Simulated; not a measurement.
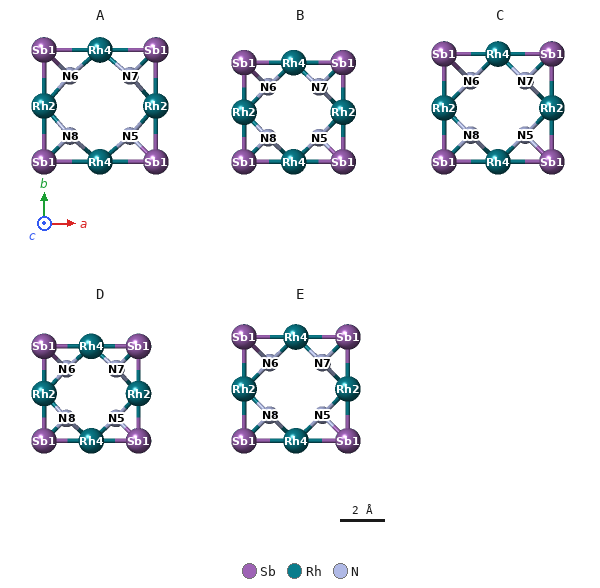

5 geometries from one relaxation of a crystal of SbRh3N4 (built on the VCu3S4-215 type type), in shuffled order. A ball-and-stick model of the cell of the calculation, seen along the c axis.

The calculation used an electronic-structure code, DFT, PBEsol, plane waves, PAW. (plane-wave cutoff 420 eV; k-point mesh 6 × 6 × 6; occupations fermi dirac; smearing width 0.03 eV; no spin polarisation; cell and atoms relaxed; force threshold 0.01 eV/Å; at most 120 steps)

**Put them in the order of the run, from the start to the converged end.**

D, B, E, C, A. They are steps 0, 1, 2, 4, 11, at +2430 meV per atom, +893 meV per atom, +261 meV per atom, +138 meV per atom relative to the last. After 8 accepted moves (11 points after the start) the energy has fallen by 2430 meV per atom. Largest force component: 7.3 eV/Å at the start, 0.0046 eV/Å at the end. The pressure goes from 192.71 to −0.01 GPa. The line search rejected the trial step at point 8 of the run, counted from 0. At 2 points the geometry stayed and the basis and grid were re-selected for the new cell (energy shift of 92.9 meV per atom at most each time). The largest moves relative to the cell, 0.055 Å, are those of N atoms. Rh and Sb stay in place. The volume changes by +66.1 %, with a = b = c 4.343 → 5.143 Å (+18.4 %). Some distances before and after: Rh–Sb 2.172 → 2.572 Å, N–Rh 1.851 → 2.176 Å, N–Sb 1.783 → 2.057 Å. Among the angles between lasting bonds that change: N–Rh–N 103.8° → 101.0°. The space group stays P-43m (No. 215).

Time and hardware: the PBEsol relaxation behind this (8 atoms in its input) took 70 s of wall time on 4 threads of Intel Xeon at 2.5 GHz (Skylake/Cascade Lake), with a peak memory of 0.53 GiB. Launch command: `dft run input.yaml --threads 4 --pin off --max-ram 4608MiB --backend cpu --events-out ev --progress --plain --runs-dir out`. The host was shared, so the time is rough. The program was a development build.
